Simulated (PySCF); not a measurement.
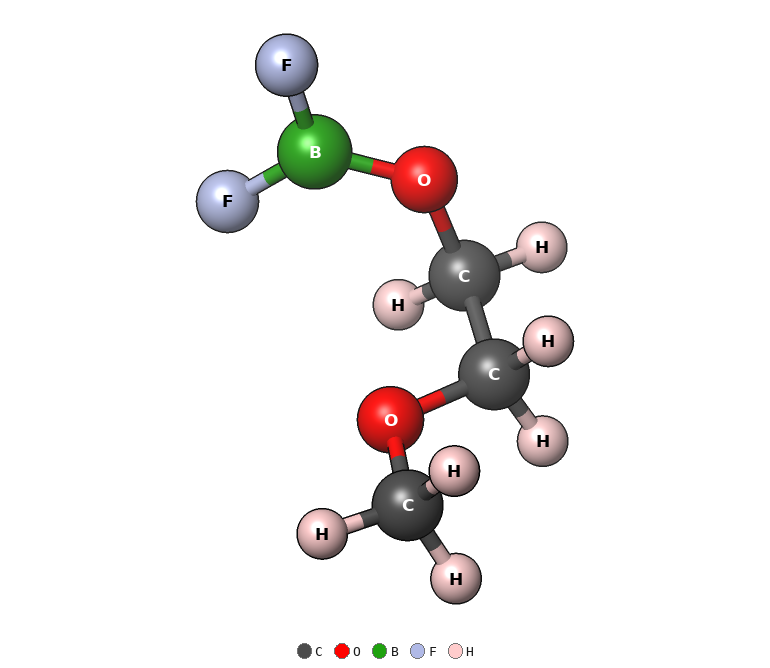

A ball-and-stick model of a molecule.

The computed structure is the end point of a GFN2-xTB optimisation. No frequency run is at hand to confirm it as a minimum.

Give the formula.

Answer. C₃H₇BF₂O₂, 15 atoms: 3 carbon, 7 hydrogen, 1 boron, 2 fluorine and 2 oxygen.

Does it have rings?

Answer. It has no ring.

How many bonds of each kind are drawn?

Answer. 7 C–H, 3 C–O, 2 B–F, 1 C–C, 1 B–O.

Give the symmetry (Schoenflies symbol).

Answer. C1.

Name functional groups in it.

Answer. Among them: ether.

The parts below concern this one geometry. Atoms keep their numbers from picture to picture.

### Spin–spin coupling

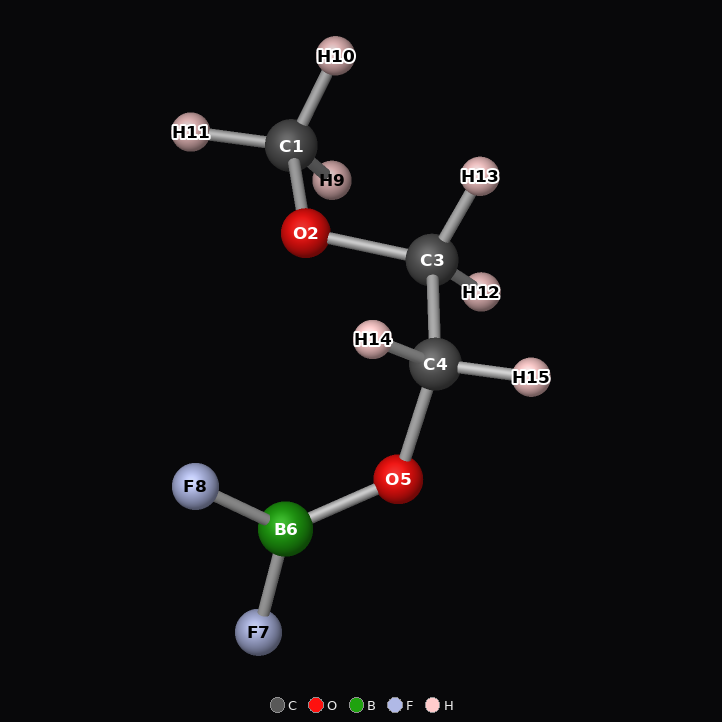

No frequency run is at hand to confirm it as a minimum. Method: B3LYP/pcJ-1 indirect spin-spin coupling, non-relativistic, gas phase (PySCF 2.14.0). Isotopes: 11B, 13C, 19F, 1H, 17O.

Give the spin–spin coupling constants of these pairs, with the number of bonds between them: O5/B6, B6/F8, B6/F7, C4/B6, O5/F8, O5/F7, F7/F8, C4/F8, C4/F7, B6/H15, B6/H14.

```tsv
pair	bonds apart	J (Hz)
O5, B6	1	−33.0
B6, F8	1	−73.3
B6, F7	1	−34.3
C4, B6	2	0.5
O5, F8	2	28.1
O5, F7	2	−33.1
F7, F8	2	−133.4
C4, F8	3	2.7
C4, F7	3	1.9
B6, H15	3	4.9
B6, H14	3	2.5
```

Density functionals are unreliable for couplings to fluorine, so those rows may be far off.

### Electronic properties

No frequency run is at hand to confirm it as a minimum. Properties computed with B3LYP/pcJ-1, gas phase (PySCF 2.14.0).

Predict the main results.

- dipole moment: 3.72 D
- HOMO energy (Kohn–Sham orbital): −7.56 eV
- LUMO energy (Kohn–Sham orbital): 1.05 eV
- HOMO–LUMO gap: 8.61 eV

### Quadrupole coupling

No frequency run is at hand to confirm it as a minimum. Electric field gradients from the ground-state density, B3LYP/pcJ-1 (PySCF 2.14.0), non-relativistic apart from any core potentials.

Give the largest field-gradient component, the quadrupole coupling constant and the asymmetry for 17O at O2 (Q = −25.6 mb), 17O at O5 (Q = −25.6 mb), 11B at B6 (Q = 40.59 mb), 2H at H9 (Q = 2.86 mb), 2H at H10 (Q = 2.86 mb), 2H at H11 (Q = 2.86 mb), 2H at H12 (Q = 2.86 mb).

| atom | V_zz (a.u.) | e²qQ/h (MHz) | η |
| --- | --- | --- | --- |
| O2 | −2.014 | 12.11 | 0.96 |
| O5 | 1.549 | −9.32 | 0.06 |
| B6 | 0.236 | 2.25 | 0.53 |
| H9 | 0.280 | 0.188 | 0.09 |
| H10 | 0.280 | 0.188 | 0.09 |
| H11 | 0.297 | 0.199 | 0.07 |
| H12 | 0.270 | 0.181 | 0.08 |

The geometry is semi-empirical. Around B such bond lengths and angles can be off by a tenth of an ångström or more and by several degrees, and values that hang on the shape move with them.

Timing: the B3LYP/pcJ-1 indirect spin-spin coupling run behind this (15 atoms in its input) needed 98 s (wall time) on one thread of Arm Neoverse V1, with a peak memory of 1.1 GiB. The host was shared with other jobs.
